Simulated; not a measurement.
# Ba2SrTi3O9 (perovskite [001] superlattice) (P4mm): the gap up the ladder of methods

What gap does each level of theory give for Ba2SrTi3O9 (perovskite [001] superlattice) (P4mm), and in what time?

Main program and level: unnamed code; density functionals, hybrids and G0W0, plane waves, PAW.

The structure was built from a prototype and need not be the compound's stable phase.

## (1) Starting point

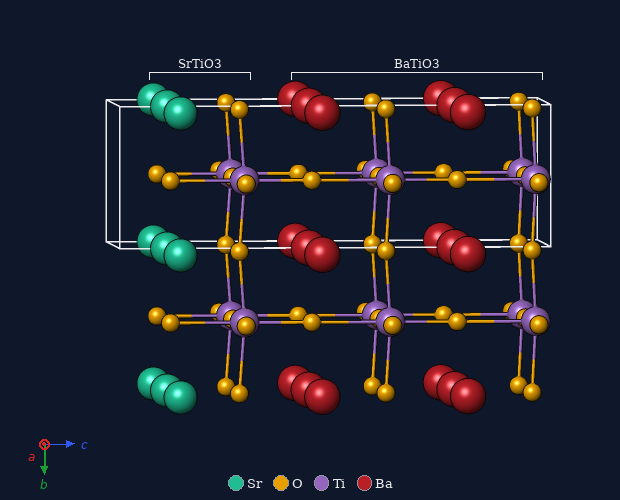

The starting structure, seen from the side, with the c axis across the page (strontium teal, oxygen orange, titanium purple, barium red). 2×2×1 cells are drawn. Some periodic images of atoms are drawn too.

The structure was relaxed with PBEsol. The runs that relaxed it are not among those shown. Spin-orbit coupling is left out unless a step names it.

The logs state that the PAW files were generated under PBE.

## (2) PBEsol on the 6×6×2 mesh

Levels along a band path and on the mesh show where this functional puts the band edges.

This step: DFT, PBEsol, plane waves, PAW; PAW set soft_1.

input.yaml

```yaml
crystal:
  lattice:
    - [3.9349802706, 0.0, 0.0]
    - [0.0, 3.9349802706, 0.0]
    - [0.0, 0.0, 11.9786531724]
  atoms:
    - { symbol: Sr, position: [0.0, 0.0, 0.084275811] }
    - { symbol: O, position: [0.5, 0.5, 0.076645523] }
    - { symbol: Ti, position: [0.5, 0.5, 0.2485044074] }
    - { symbol: O, position: [0.5, 0.0, 0.2366435965] }
    - { symbol: O, position: [0.0, 0.5, 0.2366435965] }
    - { symbol: Ba, position: [0.0, 0.0, 0.4133352158] }
    - { symbol: O, position: [0.5, 0.5, 0.40474618] }
    - { symbol: Ti, position: [0.5, 0.5, 0.586817754] }
    - { symbol: O, position: [0.5, 0.0, 0.5765820441] }
    - { symbol: O, position: [0.0, 0.5, 0.5765820441] }
    - { symbol: Ba, position: [0.0, 0.0, 0.751359634] }
    - { symbol: O, position: [0.5, 0.5, 0.7421782604] }
    - { symbol: Ti, position: [0.5, 0.5, 0.9242476745] }
    - { symbol: O, position: [0.5, 0.0, 0.9159179191] }
    - { symbol: O, position: [0.0, 0.5, 0.9159179191] }
kpoints:
  mp_grid: { grid: [6, 6, 2] }
  band_path:
    path:
      - [[0.0, 0.0, 0.0], [0.0, 0.5, 0.0], [0.5, 0.5, 0.0], [0.0, 0.0, 0.0], [0.0, 0.0, 0.5], [0.0, 0.5, 0.5], [0.5, 0.5, 0.5], [0.0, 0.0, 0.5]]
      - [[0.0, 0.5, 0.0], [0.0, 0.5, 0.5]]
      - [[0.5, 0.5, 0.0], [0.5, 0.5, 0.5]]
    npoints: 10
hamiltonian:
  xc: pbesol
  pseudopotentials: { kind: paw, paw: { folder: soft_1 }, xc_functional: pbe }
scf:
  occupations: { method: fermi_dirac, width: 0.02 }
  n_extra_bands: 9
output:
  eigenvalues: true
  forces: true
  stress: true
  write_density: true
  write_potential: true
  elf: true
  volumetric_format: npy
```

Launch:

```bash
dft run input.yaml --threads 3 --pin off --max-ram 92160MiB --backend cuda --events-out ev --progress --plain --runs-dir out --devices 1 --max-vram 13GiB
```

Numbers of over 12 decimals in the logs are rounded to 6 here.

Log:

```text
scf.n_extra_bands = 9 over 60 filled bands (N_el = 120.0): the run solves 69 bands
GPUs: using 1 of 1 available (devices: 1).
Engine: dft, x86_64-unknown-linux-gnu
Pseudopotentials: kind: paw
Pseudopotential: Sr, paw, valence charge 10, recommended cutoff 420 eV (normal), soft_1/Sr.paw
Pseudopotential: O, paw, valence charge 6, recommended cutoff 420 eV (normal), soft_1/O.paw
Pseudopotential: Ti, paw, valence charge 12, recommended cutoff 420 eV (normal), soft_1/Ti.paw
Pseudopotential: Ba, paw, valence charge 10, recommended cutoff 420 eV (normal), soft_1/Ba.paw
Functional definition: PBEsol
  exchange = pbesol_x
  correlation = pbesol_c
device memory: the entry about to start is reckoned to put 4.5 GiB on a device that reports 21.6 GiB free (of which the cap on the GPU budget leaves the run 13.0 GiB)
GPU FFT provider: cuFFT
GPU libraries: cuBLAS 13.8.2, cuFFT 12.4.0, cuSOLVER 12.3.4
Crystal: 15 atoms, lattice volume = 185.478 Å³
Basis set: ecut = 420 eV, 3633 PW (Γ), exchange–correlation on 54×54×162 points (8 copies of the dense FFT grid, shifted against one another)
Bands: 69, of which v1, the nominal top of the filled ones, is band 60 counted from 1 (59 counted from 0)
Symmetry: 8 space group operations
Space group: P4mm (ITA 99), of the structure as read, at distance tolerance 5.7e-5 Å
k-points: 20 of 72
Non-local potential: Sr, projectors of the file, l = 0: 3, l = 1: 2, l = 2: 2
Non-local potential: O, projectors of the file, l = 0: 2, l = 1: 2, l = 2: 1
Non-local potential: Ti, projectors of the file, l = 0: 3, l = 1: 2, l = 2: 3, l = 3: 1
Non-local potential: Ba, projectors of the file, l = 0: 3, l = 1: 2, l = 2: 2, l = 3: 2
PAW form: soft (Blöchl's): semilocal exchange-correlation on the pseudo side does not see the compensation charge
PAW frozen core: Sr, regenerated for the run's functional, and the local potential with it (the file was generated under x = pbe(κ = 0.804, μ = 0.219515), c = pbe(β = 0.066725))
PAW frozen core: O, regenerated for the run's functional, and the local potential with it (the file was generated under x = pbe(κ = 0.804, μ = 0.219515), c = pbe(β = 0.066725))
PAW frozen core: Ti, regenerated for the run's functional, and the local potential with it (the file was generated under x = pbe(κ = 0.804, μ = 0.219515), c = pbe(β = 0.066725))
PAW frozen core: Ba, regenerated for the run's functional, and the local potential with it (the file was generated under x = pbe(κ = 0.804, μ = 0.219515), c = pbe(β = 0.066725))
PAW one-centre angular grid: Sr, 110 points (default); XC on 64 Gauss nodes
PAW one-centre angular grid: O, 110 points (default); XC on 64 Gauss nodes
PAW one-centre angular grid: Ti, 590 points (default); XC on 64 Gauss nodes
PAW one-centre angular grid: Ba, 194 points (default); XC on 64 Gauss nodes
Initial density: superposition of atomic densities (chi_scale 0.1, normalization cell, long waves kept (reshape's long-wave potential 0.31 eV rms))
Initial wavefunctions: pseudopotential atomic-orbital guess
GPU buffer pool allocated for 59049 grid points (all kernels)
GPU transforms: local potential and band sums: pruned to the plane-wave sphere, on 27×27×81
Functional: x = pbesol(κ = 0.804, μ = 0.123457), c = pbesol(β = 0.046)
SCF iter   1: F=—  HF=-27713.897524 eV  |F-HF|=—  |Δ(HF+E_count)|=         —  Δρ=5.53e-2  dr2=6.93e0  ethr=3.10e-3  ⟨swp⟩=8.8  Hψ=5825  notcnv=0
preconditioner: auto → Resta (q_TF=auto, 2.537 Å⁻¹)  ε∞=6.4  [insulator: Δε(μ)=1.202 eV  Ē_g=11.135 eV  σ=0.020 eV  W_gap=1.00  n_scr=56 (ndim 8)  ℏωp=25.9 eV  f_vac=0.000  D(μ)=0.00/eV (n_scr^D=0)  ε∞_Penn≈6.4]
SCF iter   2: F=—  HF=-27712.878753 eV  |F-HF|=—  |Δ(HF+E_count)|=    1.02e0  Δρ=2.63e-2  dr2=2.12e0  ethr=3.10e-3  ⟨swp⟩=3.0  Hψ=2334  notcnv=0  defer=78
SCF iter   3: F=—  HF=-27712.560457 eV  |F-HF|=—  |Δ(HF+E_count)|=   3.18e-1  Δρ=8.85e-3  dr2=1.82e-1  ethr=1.77e-3  ⟨swp⟩=3.8  Hψ=2229  notcnv=0  defer=78
SCF iter   4: F=—  HF=-27712.529599 eV  |F-HF|=—  |Δ(HF+E_count)|=   3.09e-2  Δρ=2.59e-3  dr2=1.22e-2  ethr=1.52e-4  ⟨swp⟩=4.2  Hψ=2789  notcnv=0  defer=49
SCF iter   5: F=—  HF=-27712.531135 eV  |F-HF|=—  |Δ(HF+E_count)|=   1.54e-3  Δρ=4.56e-4  dr2=3.28e-4  ethr=1.02e-5  ⟨swp⟩=3.9  Hψ=2542  notcnv=0  defer=49
SCF iter   6: F=—  HF=-27712.530914 eV  |F-HF|=—  |Δ(HF+E_count)|=   2.20e-4  Δρ=1.81e-4  dr2=5.62e-5  ethr=2.73e-7  ⟨swp⟩=2.0  Hψ=2495  notcnv=0  defer=49
SCF iter   7: F=—  HF=-27712.531283 eV  |F-HF|=—  |Δ(HF+E_count)|=   3.69e-4  Δρ=6.24e-5  dr2=7.45e-6  ethr=4.68e-8  ⟨swp⟩=2.0  Hψ=2527  notcnv=0  defer=49
SCF iter   8: F=—  HF=-27712.531283 eV  |F-HF|=—  |Δ(HF+E_count)|=   5.92e-7  Δρ=1.72e-5  dr2=5.03e-7  ethr=6.21e-9  ⟨swp⟩=2.0  Hψ=2227  notcnv=0  defer=49
SCF iter   9: F=-27712.531283 eV  HF=-27712.531283 eV  |F-HF|=1.56e-8  |Δ(HF+E_count)|=   3.08e-8  Δρ=4.27e-6  dr2=3.44e-8  ethr=8.33e-11  ⟨swp⟩=18.7  Hψ=12954  notcnv=0
SCF 1 converged in 9 iterations: F = -27712.531283 eV  dr2 = 3.44e-8
  Residual-converged pass: ⟨swp⟩=1.0  Hψ=1460  notcnv=0  max |occ|·‖R‖ = 7.1e-9 eV (tolerance 1.0e-8 eV)  dr2=3.44e-8  dr2_onsite=4.58e-9  max |Δocc| = 0.0e0
[...]
device memory: the entry about to start is reckoned to put 3.9 GiB on a device that reports 35.5 GiB free (of which the cap on the GPU budget leaves the run 13.0 GiB)
NSCF: frozen V_eff on 93 k-points
SCF converged after 9 iterations
Free energy (F): -27712.531283 eV
Harris-Foulkes:  -27712.531283 eV  (|F-HF|=1.56e-8)
Internal energy: -27712.531283 eV  (E = F + TS)
E sigma→0 (E₀):  -27712.531283 eV
Fermi energy:    11.206526 eV
--- Per-component energies (eV) ---
  E_band       = -476.243817
  E_kinetic    = 2911.929019
  E_local      = -6803.828710  (includes V_loc(G=0)·N_el)
  E_nonlocal   = 1072.714557
  E_hartree    = 2523.372880
  E_xc         = -1560.025801
  E_vxc        = -1678.147057  (∫ρ·V_xc dr)
  E_paw        = -17316.305208  (= ΣΔE_a)
  E_vpaw       = -1025.660748  (= ΣTr[D̂ρ^β])
  E_aug_tail   = 0.006626  (compensation charges beyond the density's cutoff)
  E_ewald      = -8541.567614
  E_core_change = 1.172968  (= ΣΔE_core)
  E_smearing   = -0.000000  (= −TS)
  E_closure    = 0.000000  (closes the sum)
  Σ components = -27712.531283   (vs F -27712.531283, Δ=0.00e0)
--- Forces (eV/Å), atoms counted from 1 ---
  atom   1  Sr     0.00000000     0.00000000     0.00054039
  atom   2  O     -0.00000000     0.00000000    -0.00346380
  atom   3  Ti     0.00000000     0.00000000     0.00529574
  atom   4  O      0.00000000     0.00000000    -0.00162907
  atom   5  O      0.00000000     0.00000000    -0.00162907
  atom   6  Ba    -0.00000000     0.00000000    -0.00058033
  atom   7  O      0.00000000     0.00000000    -0.00618674
  atom   8  Ti     0.00000000     0.00000000    -0.00511545
  atom   9  O     -0.00000000     0.00000000     0.00357025
  atom  10  O      0.00000000     0.00000000     0.00357025
  atom  11  Ba    -0.00000000     0.00000000     0.00010605
  atom  12  O     -0.00000000     0.00000000    -0.00191850
  atom  13  Ti    -0.00000000     0.00000000     0.00097532
  atom  14  O     -0.00000000     0.00000000     0.00324151
  atom  15  O      0.00000000     0.00000000     0.00324151
  max |Σ_I F_I| component: 1.81e-5 eV/Å
--- Stress (GPa, compression-positive) ---
       -0.033172       0.000000       0.000000
        0.000000      -0.033172       0.000000
        0.000000       0.000000      -0.012285
  P = ⅓ Tr σ = -0.0262 GPa (-0.262 kbar)
--- Band table (eV; the first three rows and the last of 20) ---
  k-point 0: bands = [... 56 lower, 9.6580, 9.8367, 9.8911, 9.8911, 12.1274, 12.2156, 12.2591, 12.4191, ... 5 higher]
  k-point 1: bands = [... 56 lower, 9.7776, 9.7776, 9.8327, 9.8327, 12.1548, 12.1681, 12.2792, 12.8420, ... 5 higher]
  k-point 2: bands = [... 56 lower, 9.4007, 9.4457, 9.6504, 9.7782, 12.4393, 12.6888, 12.7372, 12.7587, ... 5 higher]
  k-point 19: bands = [... 56 lower, 10.1259, 10.2194, 10.2285, 10.2768, 14.1845, 14.1845, 14.1949, 14.1949, ... 5 higher]
```

It took 18 s on 1 × NVIDIA H100 80GB HBM3 (shared by 6 runs) with 3 threads of AMD EPYC 7R13 (Zen 3), shared host; peak memory 1.1 GiB; 21 s of CPU time.

This step gave:

```
pressure             : -0.02621 GPa
filled bands         : 60
gap                  : 1.851 eV
valence top at       : A
conduction bottom at : Γ
least direct gap     : 2.236 eV
```

Over mesh and path the gap is 1.851 eV, from k = (0.500, 0.500, 0.500) to k = Γ. The least direct gap found is 2.236 eV, at k = Γ.

## (3) PBEsol+SOC on the 6×6×2 mesh

This run has two-component orbitals with spin-orbit coupling.

This step: DFT, PBEsol with spin-orbit coupling, plane waves, PAW; PAW set soft_1.

Changes to input.yaml since step 2:

```diff
@@ -25,12 +25,18 @@
     path:
-      - [[0.0, 0.0, 0.0], [0.0, 0.5, 0.0], [0.5, 0.5, 0.0], [0.0, 0.0, 0.0], [0.0, 0.0, 0.5], [0.0, 0.5, 0.5], [0.5, 0.5, 0.5], [0.0, 0.0, 0.5]]
-      - [[0.0, 0.5, 0.0], [0.0, 0.5, 0.5]]
-      - [[0.5, 0.5, 0.0], [0.5, 0.5, 0.5]]
-    npoints: 10
+      - [0.0, 0.0, 0.0]
+      - [0.0, 0.5, 0.0]
+      - [0.5, 0.5, 0.0]
+      - [0.0, 0.0, 0.5]
+      - [0.0, 0.5, 0.5]
+      - [0.5, 0.5, 0.5]
+    npoints: 1
 hamiltonian:
   xc: pbesol
-  pseudopotentials: { kind: paw, paw: { folder: soft_1 }, xc_functional: pbe }
+  pseudopotentials: { kind: paw_fr, paw: { folder: soft_1 }, xc_functional: pbe }
 scf:
-  occupations: { method: fermi_dirac, width: 0.02 }
-  n_extra_bands: 9
+  occupations: { method: fixed }
+  n_extra_bands: 18
+magnetization:
+  noncollinear: true
+  spin_orbit: true
 output:
@@ -39,5 +45 @@
   stress: true
-  write_density: true
-  write_potential: true
-  elf: true
-  volumetric_format: npy
```

Log:

```text
[...]
GPUs: using 1 of 1 available (devices: 1).
[...]
non-collinear run that drives no moment, with spin-orbit: no starting moment large enough to seed its density (crystal.atoms[].spin), no starting occupations that ask for one, no magnetisation constraint and no magnetic field, so the semilocal B_xc is pinned to zero
[...]
GPU FFT provider: cuFFT
GPU libraries: cuBLAS 13.8.2, cuFFT 12.4.0, cuSOLVER 12.3.4
Crystal: 15 atoms, lattice volume = 185.478 Å³
Basis set: ecut = 420 eV, 3633 PW (Γ), exchange–correlation on 54×54×162 points (8 copies of the dense FFT grid, shifted against one another)
Bands: 138, of which v1, the nominal top of the filled ones, is band 120 counted from 1 (119 counted from 0)
Symmetry: 8 space group operations + 8 with time reversal
[...]
k-points: 20 of 72
[...]
atom  12  O      0.00000000     0.00000000    -0.00172665
  atom  13  Ti     0.00000000     0.00000000     0.00128692
  atom  14  O      0.00000000     0.00000000     0.00292654
  atom  15  O     -0.00000000     0.00000000     0.00292654
  max |Σ_I F_I| component: 6.08e-5 eV/Å
--- Stress (GPa, compression-positive) ---
       -0.033271       0.000000       0.000000
        0.000000      -0.033271       0.000000
        0.000000       0.000000      -0.010583
  P = ⅓ Tr σ = -0.0257 GPa (-0.257 kbar)
--- Band table (eV; the first three rows and the last of 20) ---
  k-point 0: bands = [... 116 lower, 9.8957, 9.8957, 9.9283, 9.9283, 12.1243, 12.1243, 12.2129, 12.2129, ... 14 higher]
  k-point 1: bands = [... 116 lower, 9.8016, 9.8016, 9.8708, 9.8708, 12.1521, 12.1521, 12.1653, 12.1653, ... 14 higher]
  k-point 2: bands = [... 116 lower, 9.6346, 9.6539, 9.7701, 9.8042, 12.4332, 12.4392, 12.6818, 12.6885, ... 14 higher]
  k-point 19: bands = [... 116 lower, 10.2255, 10.2255, 10.2743, 10.2743, 14.1748, 14.1748, 14.1855, 14.1855, ... 14 higher]
[key lines of the parts left out:]
SCF converged after 12 iterations
Magnetization: |M| = 0.0000 μB,  M = (+0.0000, +0.0000, +0.0000) μB
Free energy (F): -27722.680744 eV
Fermi energy:    10.274251 eV
```

Elapsed: 17 s, on 1 × NVIDIA H100 80GB HBM3 (shared by 6 runs) with 3 threads; peak memory 1.2 GiB; 24 s of CPU time.

This step gave:

* pressure: -0.02571 GPa
* gap: 1.850 eV
* valence top at: A
* conduction bottom at: Γ
* least direct gap: 2.196 eV

Over mesh and listed points the gap is 1.850 eV, from k = (0.500, 0.500, 0.500) to k = Γ. The least direct gap found is 2.196 eV, at k = Γ. PBEsol+SOC against PBEsol: 1.850 − 1.851 = −0.001 eV, with the same mesh, set of files (read in its fully relativistic form for the spin-orbit run) and cutoff, and both edges at the same k points. The spin-orbit run sees mesh and listed points alone, so its gap is an upper bound: the coupling can move an edge off these points, the more so as this crystal has no centre of inversion, and the change over the zone, its sign included where it is small, is not known.

## (4) HSE06 on the 4×4×2 mesh

HSE06 mixes in a quarter of exact exchange at short range.

This step: DFT, HSE06, plane waves, PAW; PAW set soft_1.

Changes to input.yaml since step 3:

```diff
@@ -22,3 +22,3 @@
 kpoints:
-  mp_grid: { grid: [6, 6, 2] }
+  mp_grid: { grid: [4, 4, 2] }
   band_path:
@@ -33,13 +33,8 @@
 hamiltonian:
-  xc: pbesol
-  pseudopotentials: { kind: paw_fr, paw: { folder: soft_1 }, xc_functional: pbe }
+  xc: hse06
+  pseudopotentials: { kind: paw, paw: { folder: soft_1 } }
 scf:
   occupations: { method: fixed }
-  n_extra_bands: 18
-magnetization:
-  noncollinear: true
-  spin_orbit: true
+  n_extra_bands: 9
 output:
   eigenvalues: true
-  forces: true
-  stress: true
```

Log:

```text
[...]
GPUs: using 1 of 1 available (devices: 1).
[...]
davidson cushion auto → on  (no smearing: the cushion is to keep the highest requested band from converging to the state above it; pin scf.eigensolver.cushion to override)
[...]
GPU FFT provider: cuFFT
GPU libraries: cuBLAS 13.8.2, cuFFT 12.4.0, cuSOLVER 12.3.4
Crystal: 15 atoms, lattice volume = 185.478 Å³
Basis set: ecut = 420 eV, 3633 PW (Γ)
[...]
Fermi energy:    9.398949 eV
[...]
--- Band table (eV; the first three rows and the last of 12) ---
  k-point 0: bands = [... 56 lower, 8.7439, 8.9329, 9.0185, 9.0185, 12.7361, 12.8362, 12.8898, 13.0122, ... 5 higher]
  k-point 1: bands = [... 56 lower, 8.8842, 8.8842, 8.9472, 8.9472, 12.7584, 12.7937, 12.9100, 13.4585, ... 5 higher]
  k-point 2: bands = [... 56 lower, 8.5872, 8.6260, 8.7082, 8.7467, 13.0745, 13.8020, 13.8083, 13.8542, ... 5 higher]
  k-point 11: bands = [... 56 lower, 9.2396, 9.3409, 9.3447, 9.3989, 14.9498, 14.9498, 14.9649, 14.9649, ... 5 higher]
[key lines of the parts left out:]
Free energy (F): -28083.484491 eV
```

Run time: 60 s. Hardware: 1 × NVIDIA H100 80GB HBM3 (shared by 6 runs) with 3 threads; peak memory 1.7 GiB.

This step gave:

* gap: 3.337 eV
* valence top at: A
* conduction bottom at: Γ
* least direct gap: 3.718 eV
* exact-exchange fraction: 0.25

Over mesh and listed points the gap is 3.337 eV, from k = (0.500, 0.500, 0.500) to k = Γ. The least direct gap found is 3.718 eV, at k = Γ. HSE06 against PBEsol: 3.337 − 1.851 = +1.486 eV. The runs also differ in mesh (6×6×2 and 4×4×2), so how much of this comes from the functional alone is not known. The program's warnings for this run: metallic iterate.

[end of part 1 of 2]

[Paths, hosts, dates, memory and timing lines, banners, echoed tables and standing remarks are left out of the program output.]

[Logs are printed without paths, hosts, clocks, repeated set-up lines and the standing remarks that a program may print on its own settings, such as how far it seeks lower states.]

[Runs of the session that timed out or met a known fault of the program may be left out.]

[Cells called generated may have been cut or substituted from an entry of the Crystallography Open Database or the Materials Project.]

[Hosts, paths, dates, database ids (printed as entryN), source tags and the programs' standing remarks are cut or masked in the printed files.]

[Where an RPA ε∞ is given, it is that of the G0W0 mesh and is not shown converged in it. Names of k-points follow the symmetry that the program found, which can be lower than the space group named. Band edges on a path are those of the sampled points; other points can move an edge, and change direct to indirect where valleys lie close.]

[Hybrid gaps are those of their k-mesh and are not shown converged in it.]
